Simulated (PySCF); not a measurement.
Input

```
{"job": {"kind": "nmr", "xc": "PBE0", "basis": "pcSseg-2"}, "charge": 0, "multiplicity": 1}
O      0.501410     0.982969     1.002934
P      1.067019     0.099202    -0.047151
O      2.058083     0.815524    -1.097102
O      1.996804    -1.106965     0.457820
S     -0.384761    -0.849992    -1.195433
Si    -2.048296    -0.261149     0.079853
H      1.699534     1.665745    -1.385338
H      2.468291    -0.853572     1.264228
H     -3.193627    -0.952719    -0.580432
H     -2.261788     1.208553     0.048882
H     -1.869934    -0.776053     1.462120
```

Launched as:

```sh
OMP_NUM_THREADS=1 python cluster_run.py task.json out
```

Geometry: PBE0-D3(BJ)/def2-SVP.

Computed with PBE0/pcSseg-2, SCF density, gas phase, non-relativistic (PySCF).

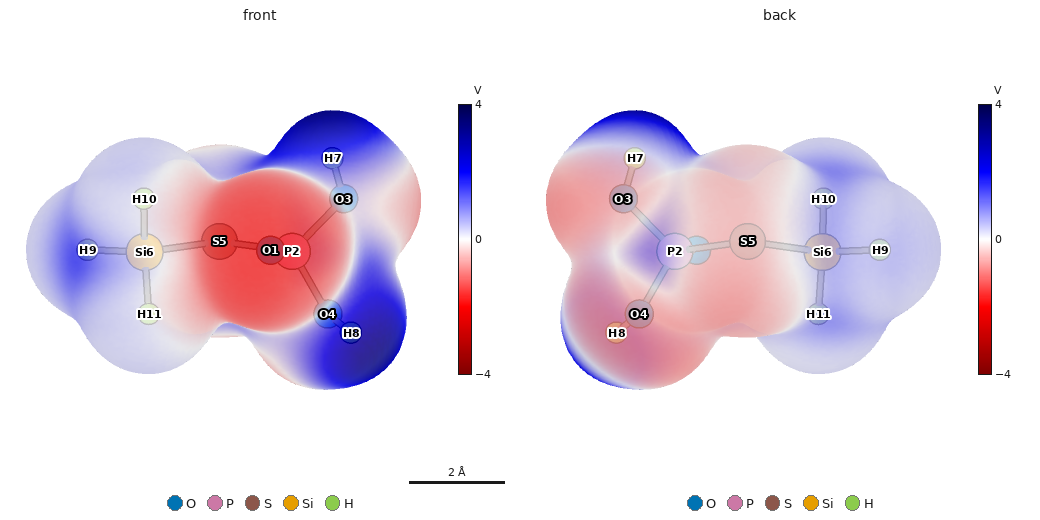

H5O3PSSi (SMILES O=P(O)(O)S[SiH3]). The electrostatic potential painted on the density surface at 0.002 e/bohr³, seen from the front and from behind; the colour scale runs from red (negative) to blue (positive).

Q: Describe the electrostatic potential map.

A: The most negative region (about −1.7 V) lies over O1, the most positive (about +3.2 V) over H7 and H8. O1 is a likely acceptor of a hydrogen bond.

Run time: the PBE0/pcSseg-2 NMR shielding run behind this (11 atoms in its input) took 55 s of wall time on one thread of Arm Neoverse V2, with a peak memory of 1.2 GiB. The host was shared with other jobs, which can slow a run.
